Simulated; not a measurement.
# C₂H₅ClOSi: what the fields show

The calculation's input:

```
crystal:
  periodic: [false, false, false]
  atoms:
    - { symbol: C, position_ang: [-2.0479, 0.3871, 0.4781] }
    - { symbol: C, position_ang: [-0.9077, 0.049, -0.1275] }
    - { symbol: O, position_ang: [0.2968, 0.1552, 0.5156] }
    - { symbol: Si, position_ang: [1.7145, -0.2668, -0.2418] }
    - { symbol: Cl, position_ang: [3.2214, 0.0603, 1.1008] }
    - { symbol: H, position_ang: [-2.0489, 0.7559, 1.4989] }
    - { symbol: H, position_ang: [-3.0004, 0.3021, -0.0333] }
    - { symbol: H, position_ang: [-0.8914, -0.3205, -1.1459] }
    - { symbol: H, position_ang: [1.7119, -1.7061, -0.6089] }
    - { symbol: H, position_ang: [1.9517, 0.584, -1.436] }
basis:
  gaussian:
    orbitals: cc-pVDZ
hamiltonian:
  xc: pbe
output:
  orbitals: {}
  forces: true
```

Launched as:

```sh
python c2h5closi_methods.py
```

Not at a stationary point (largest force 1.0 eV/Å).

Computed with an electronic-structure code, SCF PBE, Gaussian basis.

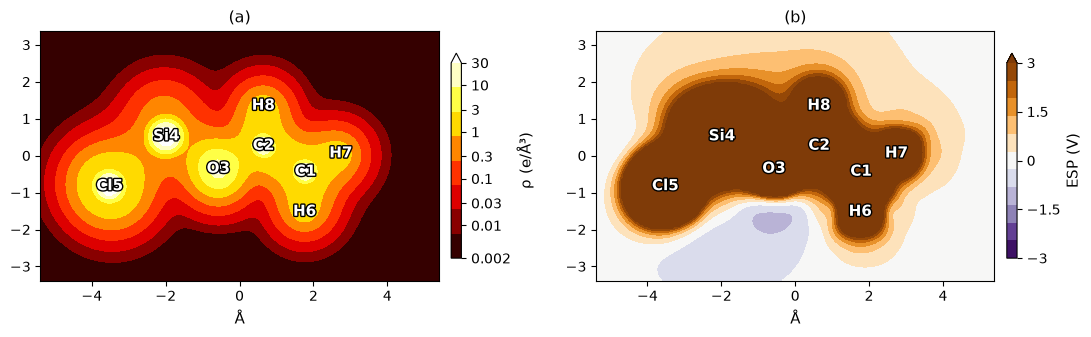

Figure 1. (a) electron density; (b) molecular electrostatic potential on the plane of atoms C2, C1 and H6.

**What does the map show?**

- The plane passes through C, O, Si, Cl and H nuclei.
- C–C (1.33 Å): the density is about 2.3 e/Å³ at the midpoint.
- C–O (1.37 Å): ρ is about 2.2 e/Å³ halfway, with its minimum of 1.8 e/Å³ about 0.5 Å from C.
- Si–O (1.66 Å): ρ at the midpoint is about 1 e/Å³.
- Si–Cl (2.04 Å): ρ is about 0.89 e/Å³ halfway.
- C–H (1.08 Å): ρ at the midpoint is about 2 e/Å³.
- In this plane, outside the dense part of the molecule, the potential is most negative (−1.1 V) near O3.

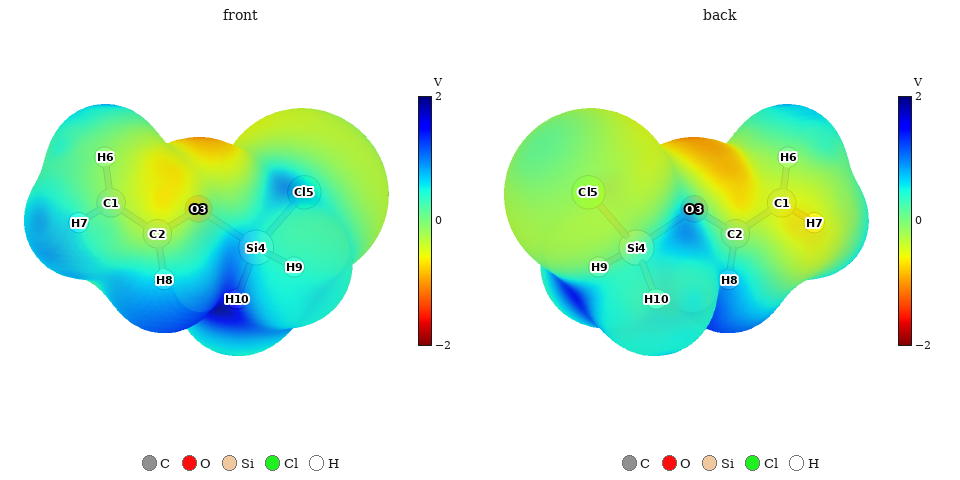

Figure 2. The molecular electrostatic potential painted on the density surface at 0.002 e/bohr³, seen from the front and from behind; the colour scale runs from red (negative) to blue (positive).

**Which sites attract a positive test charge, and which a negative one?**

A positive charge is drawn to the negative regions and a negative charge to the positive ones. The most negative region (about −1.0 V) lies over O3, the most positive (about +1.7 V) over Si4. Cl5 shows a σ-hole: about +0.2 V at the tip opposite its bond, against about −0.3 V on its flanks.

The run behind this (10 atoms in its input) took 3.1 s (wall time) on one thread of Arm Neoverse V2. The host was shared, so the time is rough. The program was a development build.
